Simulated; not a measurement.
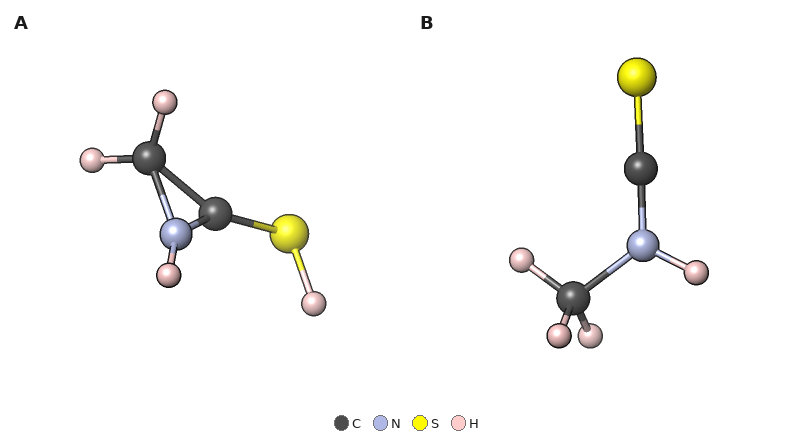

2 stationary structures of one formula. The species has charge +1 and is a spin singlet. Geometries: PBE0-D4/def2-TZVP. Electronic energies: RHF-CCSD(T) (frozen core)/def2-TZVPP, without zero-point energy. No frequency run is at hand to confirm each as a minimum. Each is one conformer, not always the lowest.

**Which structure is the most stable?**

B is lowest (Cs); A lies 28.4 kcal/mol above it (Cs).

Give E(B) − E(A) in kcal/mol at these levels too: ωB97M-V/def2-TZVPP; PBE0-D4/def2-TZVPP; B3LYP-D4/def2-TZVPP; RHF-CCSD(T) (frozen core)/def2-TZVPP; PBE0-D4/def2-TZVP; PBE-D4/def2-TZVPP; r2SCAN-D4/def2-TZVPP.

| level | E(B) − E(A) (kcal/mol) |
| --- | --- |
| ωB97M-V/def2-TZVPP | −24.9 |
| PBE0-D4/def2-TZVPP | −23.0 |
| B3LYP-D4/def2-TZVPP | −27.9 |
| RHF-CCSD(T) (frozen core)/def2-TZVPP | −28.4 |
| PBE0-D4/def2-TZVP | −23.0 |
| PBE-D4/def2-TZVPP | −24.3 |
| r2SCAN-D4/def2-TZVPP | −26.1 |

Timing: 14 timed runs behind this (inputs of 8 atoms) took 3 s to 2.1 min of wall time each (median 6.8 s), on 2 threads of Arm Neoverse N1. The hosts were shared, and the program was a development build.
